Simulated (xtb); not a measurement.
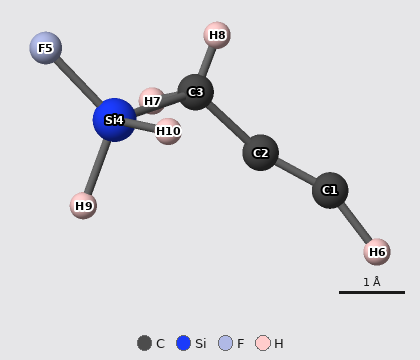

Fig. 1: The starting structure (ball-and-stick view, seen at a tilt; atoms are numbered from 1 in the order of the input). Bond lengths as drawn: C–C 1.22 to 1.47 Å, C–H 0.94 to 1.19 Å, C–Si 1.79 Å, F–Si 1.55 Å and H–Si 1.41 to 1.59 Å.

C3H5FSi: geometry relaxation (part 1 of 4)

C3H5FSi, computed with GFN1-xTB, ALPB solvent woctanol (xtb 6.7.1).

### Input (mol.xyz)
```
10
start
C     -0.98351     1.12117     2.03670
C     -0.46645     0.27629     1.31648
C      0.49914    -0.35312     0.40911
Si     0.32461    -0.41936    -1.36965
F      1.37279    -1.32142    -2.07034
H     -1.86280     1.82449     2.43143
H      0.05904    -1.42289     0.65047
H      1.37536    -0.28117     0.73152
H     -1.02024    -0.57175    -1.77680
H      0.57973     1.07830    -1.82988
```

### File detailed.inp
```
$chrg 0
$spin 0
$end
```

Machine: 1 thread of Arm Neoverse V1, 24 GiB of memory available, shared host.

Launched with:
```bash
xtb mol.xyz --alpb woctanol -o tight -I detailed.inp --gfn 1 -P 1 | tee xtb.out
```

### Output
```
* xtb version 6.7.1
   ID    Z sym.   atoms
    1    6 C      1-3
    2   14 Si     4
    3    9 F      5
    4    1 H      6-10

           -------------------------------------------------
          |                Calculation Setup                |
           -------------------------------------------------

          program call               : xtb mol.xyz --alpb woctanol -o tight -I detailed.inp --gfn 1 -P 1
          coordinate file            : mol.xyz
          omp threads                :                     1

           -------------------------------------------------
          |                 G F N 1 - x T B                 |
           -------------------------------------------------

      * Hamiltonian:
        H0-scaling (s, p, d)           1.850000    2.250000    2.000000
        zeta-weighting                 0.000000
      * Dispersion:
        s8                             2.400000
        a1                             0.630000
        a2                             5.000000
        s9                             0.000000
      * Repulsion:
        kExp                           1.500000
        rExp                           1.000000
      * Coulomb:
        alpha                          2.000000
        third order                    atomic
        anisotropic                    false
      * Halogen bond correction:
        rad-scale                      1.300000
        damping                        0.440000

      * Solvation model:               ALPB
        Solvent                        woctanol
        Parameter file                 internal GFN1-xTB/ALPB
        Dielectric constant                9.8629E+00
        Reference state                gsolv [1 M gas/solution]
        Free energy shift                  3.3866E-03 Eh       2.1251E+00 kcal/mol
        Temperature                        2.9815E+02 K
        Density                            8.3000E-01 kg/L
        Solvent mass                       1.3023E+02 g/mol
        Interaction kernel             P16
        Born radius scaling (c1)           1.8905E+00
        Born radii integrator          GBOBC
        Born offset                        0.0000E+00 a0       0.0000E+00 AA
        H-bond correction              true
        Ion screening                  false
        Surface tension                    1.0000E-05 Eh       1.5569E+01 dyn/cm
        Grid points                               230 per atom

          ...................................................
          :                      SETUP                      :
          :.................................................:
          :  # basis functions                  36          :
          :  # atomic orbitals                  35          :
          :  # shells                           21          :
          :  # electrons                        28          :
          :  # halogen bonds                     0          :
          :  max. iterations                   250          :
          :  Hamiltonian                  GFN1-xTB          :
          :  restarted?                      false          :
          :  GBSA solvation                   true          :
          :  PC potential                    false          :
          :  electronic temp.          300.0000000     K    :
          :  accuracy                    1.0000000          :
          :  -> integral cutoff          0.2500000E+02      :
          :  -> integral neglect         0.1000000E-07      :
          :  -> SCF convergence          0.1000000E-05 Eh   :
          :  -> wf. convergence          0.2000000E-04 e    :
          :  Broyden damping             0.4000000          :
          :  net charge                          0          :
          :  unpaired electrons                  0          :
          ...................................................

 iter      E             dE          RMSdq      gap      omega  full diag
   1    -16.2014249 -0.162014E+02  0.863E+00    5.64       0.0  T
   2    -16.2178798 -0.164549E-01  0.509E+00    5.61       1.0  T
   3    -16.2151282  0.275159E-02  0.107E+00    5.56       1.0  T
   4    -16.2201580 -0.502979E-02  0.203E-01    5.58       1.0  T
   5    -16.2202815 -0.123584E-03  0.399E-02    5.59       1.0  T
   6    -16.2202857 -0.411531E-05  0.768E-03    5.58       4.1  T
   7    -16.2202854  0.285219E-06  0.632E-03    5.59       5.0  T
   8    -16.2202859 -0.524008E-06  0.758E-04    5.59      41.7  T
   9    -16.2202859 -0.165153E-08  0.183E-04    5.59     172.7  T
  10    -16.2202859 -0.181075E-09  0.726E-05    5.59     435.8  T

   *** convergence criteria satisfied after 10 iterations ***

         #    Occupation            Energy/Eh            Energy/eV
      -------------------------------------------------------------
         1        2.0000           -0.8620610             -23.4579
       ...           ...                  ...                  ...
         8        2.0000           -0.5503414             -14.9756
         9        2.0000           -0.5360974             -14.5880
        10        2.0000           -0.5085492             -13.8383
        11        2.0000           -0.4759510             -12.9513
        12        2.0000           -0.4534164             -12.3381
        13        2.0000           -0.4366958             -11.8831
        14        2.0000           -0.4170714             -11.3491 (HOMO)
        15                         -0.2118186              -5.7639 (LUMO)
        16                         -0.2037800              -5.5451
        17                         -0.1733136              -4.7161
        18                         -0.1451851              -3.9507
        19                         -0.1133551              -3.0846
       ...                                ...                  ...
        35                          1.5145356              41.2126
      -------------------------------------------------------------
                  HL-Gap            0.2052528 Eh            5.5852 eV
             Fermi-level           -0.3144450 Eh           -8.5565 eV

 SCC (total)                   0 d,  0 h,  0 min,  0.007 sec
 SCC setup                      ...        0 min,  0.000 sec (  2.794%)
 Dispersion                     ...        0 min,  0.000 sec (  0.311%)
 classical contributions        ...        0 min,  0.000 sec (  0.124%)
 integral evaluation            ...        0 min,  0.002 sec ( 22.969%)
 iterations                     ...        0 min,  0.002 sec ( 31.872%)
 molecular gradient             ...        0 min,  0.003 sec ( 40.524%)
 printout                       ...        0 min,  0.000 sec (  1.224%)

         :::::::::::::::::::::::::::::::::::::::::::::::::::::
         ::                     SUMMARY                     ::
         :::::::::::::::::::::::::::::::::::::::::::::::::::::
         :: total energy             -15.985711350821 Eh    ::
         :: w/o Gsasa/hb/shift       -15.981226954619 Eh    ::
         :: gradient norm              0.279081094781 Eh/a0 ::
         :: HOMO-LUMO gap              5.585212484709 eV    ::
         ::.................................................::
         :: SCC energy               -16.220285892990 Eh    ::
         :: -> electrostatic           0.013151082432 Eh    ::
         :: -> Gsolv                  -0.005851053816 Eh    ::
         ::    -> Gelec               -0.001366657614 Eh    ::
         ::    -> Gsasa               -0.007130289239 Eh    ::
         ::    -> Ghb                 -0.000740727863 Eh    ::
         ::    -> Gshift               0.003386620899 Eh    ::
         :: repulsion energy           0.237694498371 Eh    ::
         :: dispersion energy         -0.003119956202 Eh    ::
         :: halogen bond corr.         0.000000000000 Eh    ::
         :: add. restraining           0.000000000000 Eh    ::
         :: total charge               0.000000000000 e     ::
         :::::::::::::::::::::::::::::::::::::::::::::::::::::

      -----------------------------------------------------------
     |                   =====================                   |
     |                        A N C O P T                        |
     |                   =====================                   |
     |               Approximate Normal Coordinate               |
     |                Rational Function Optimizer                |
      -----------------------------------------------------------

          ...................................................
          :                      SETUP                      :
          :.................................................:
          :   optimization level             tight          :
          :   max. optcycles                   200          :
          :   ANC micro-cycles                  20          :
          :   degrees of freedom                24          :
          :.................................................:
          :   RF solver                   davidson          :
          :   write xtbopt.log                true          :
          :   linear?                        false          :
          :   energy convergence         0.1000000E-05 Eh   :
          :   grad. convergence          0.8000000E-03 Eh/α :
          :   maximum RF displ.          1.0000000          :
          :   Hlow (freq-cutoff)         0.1000000E-01      :
          :   Hmax (freq-cutoff)         5.0000000          :
          :   S6 in model hess.         20.0000000          :
          ...................................................

generating ANC from exact Hessian ...
Using Lindh-Hessian (1995)
 Shifting diagonal of input Hessian by    9.9652798668480296E-003
 Lowest  eigenvalues of input Hessian
    0.000000    0.000000    0.000000    0.000000    0.000000    0.000000
    0.010000    0.010925    0.016882    0.020798    0.029228    0.039114
    0.045344    0.062508    0.078029    0.093311    0.103353    0.130560
 Highest eigenvalues
    0.698918    0.825661    1.198410    1.595590    2.016131    2.277553

........................................................................
.............................. CYCLE    1 ..............................
........................................................................

 iter      E             dE          RMSdq      gap      omega  full diag
   1    -16.2202859 -0.162203E+02  0.404E-06    5.59       0.0  T
   2    -16.2202859 -0.131450E-12  0.170E-06    5.59   18621.4  T
   3    -16.2202859 -0.319744E-13  0.944E-07    5.59   33509.0  T
     SCC iter.                  ...        0 min,  0.001 sec
     gradient                   ...        0 min,  0.003 sec
 * total energy  :   -15.9857114 Eh     change       -0.5328360E-10 Eh
   gradient norm :     0.2790810 Eh/α   predicted     0.0000000E+00 (-100.00%)
   displ. norm   :     0.3907348 α      lambda       -0.7997461E-01
   maximum displ.:     0.1904958 α      in ANC's #18, #11, #7, ...

........................................................................
.............................. CYCLE    2 ..............................
........................................................................

 iter      E             dE          RMSdq      gap      omega  full diag
   1    -16.2569439 -0.162569E+02  0.240E-01    6.00       0.0  T
   2    -16.2571662 -0.222379E-03  0.132E-01    5.99       1.0  T
   3    -16.2571919 -0.256517E-04  0.509E-02    5.99       1.0  T
   4    -16.2571993 -0.744097E-05  0.137E-02    5.99       2.3  T
   5    -16.2571994 -0.968467E-07  0.266E-03    5.99      11.9  T
   6    -16.2571995 -0.280617E-07  0.100E-03    5.99      31.5  T
   7    -16.2571995 -0.288117E-08  0.116E-04    5.99     273.3  T
   8    -16.2571995 -0.271356E-10  0.123E-05    5.99    2569.9  T
     SCC iter.                  ...        0 min,  0.002 sec
     gradient                   ...        0 min,  0.003 sec
 * total energy  :   -16.0379331 Eh     change       -0.5222175E-01 Eh
   gradient norm :     0.0942377 Eh/α   predicted    -0.4609231E-01 ( -11.74%)
   displ. norm   :     0.3244972 α      lambda       -0.2054413E-01
   maximum displ.:     0.1688060 α      in ANC's #7, #18, #11, ...

........................................................................
.............................. CYCLE    3 ..............................
........................................................................

 iter      E             dE          RMSdq      gap      omega  full diag
   1    -16.2713079 -0.162713E+02  0.194E-01    6.10       0.0  T
   2    -16.2714778 -0.169907E-03  0.100E-01    6.08       1.0  T
   3    -16.2714960 -0.181218E-04  0.430E-02    6.08       1.0  T
   4    -16.2715008 -0.480433E-05  0.105E-02    6.08       3.0  T
   5    -16.2715008 -0.661804E-07  0.255E-03    6.08      12.4  T
   6    -16.2715009 -0.283967E-07  0.538E-04    6.08      58.8  T
   7    -16.2715009 -0.120700E-08  0.102E-04    6.08     309.8  T
   8    -16.2715009 -0.152767E-10  0.183E-05    6.08    1728.9  T
     SCC iter.                  ...        0 min,  0.002 sec
     gradient                   ...        0 min,  0.003 sec
 * total energy  :   -16.0493763 Eh     change       -0.1144319E-01 Eh
   gradient norm :     0.0376103 Eh/α   predicted    -0.1135369E-01 (  -0.78%)
   displ. norm   :     0.3150953 α      lambda       -0.4774016E-02
   maximum displ.:     0.2237873 α      in ANC's #1, #7, #10, ...

........................................................................
.............................. CYCLE    4 ..............................
........................................................................

 iter      E             dE          RMSdq      gap      omega  full diag
   1    -16.2636183 -0.162636E+02  0.693E-02    6.14       0.0  T
   2    -16.2636359 -0.176082E-04  0.330E-02    6.14       1.0  T
   3    -16.2636368 -0.893788E-06  0.152E-02    6.14       2.1  T
   4    -16.2636373 -0.522960E-06  0.291E-03    6.14      10.9  T
   5    -16.2636374 -0.222030E-07  0.656E-04    6.14      48.2  T
   6    -16.2636374 -0.111375E-08  0.205E-04    6.14     154.4  T
   7    -16.2636374 -0.484768E-10  0.645E-05    6.14     490.6  T
   8    -16.2636374 -0.322586E-11  0.919E-06    6.14    3441.5  T
     SCC iter.                  ...        0 min,  0.002 sec
     gradient                   ...        0 min,  0.003 sec
 * total energy  :   -16.0507933 Eh     change       -0.1416983E-02 Eh
   gradient norm :     0.0297251 Eh/α   predicted    -0.2623998E-02 (  85.18%)
   displ. norm   :     0.3137571 α      lambda       -0.3839536E-02
   maximum displ.:     0.2520166 α      in ANC's #1, #3, #5, ...

........................................................................
.............................. CYCLE    5 ..............................
........................................................................

 iter      E             dE          RMSdq      gap      omega  full diag
   1    -16.2660286 -0.162660E+02  0.760E-02    6.10       0.0  T
   2    -16.2660366 -0.796754E-05  0.400E-02    6.09       1.0  T
   3    -16.2660367 -0.995952E-07  0.150E-02    6.09       2.1  T
   4    -16.2660372 -0.525806E-06  0.263E-03    6.09      12.0  T
   5    -16.2660372 -0.105762E-07  0.647E-04    6.09      48.9  T
   6    -16.2660372 -0.737096E-09  0.170E-04    6.09     185.7  T
   7    -16.2660372 -0.127951E-09  0.644E-05    6.09     491.3  T
     SCC iter.                  ...        0 min,  0.001 sec
     gradient                   ...        0 min,  0.003 sec
 * total energy  :   -16.0521620 Eh     change       -0.1368674E-02 Eh
   gradient norm :     0.0182814 Eh/α   predicted    -0.2108748E-02 (  54.07%)
   displ. norm   :     0.1665826 α      lambda       -0.1246335E-02
   maximum displ.:     0.1209792 α      in ANC's #2, #7, #5, ...
```

Time and hardware: the xtb run behind this (10 atoms in its input) took 0.13 s (wall time) on one thread of Arm Neoverse V1. The machine was shared with other jobs.
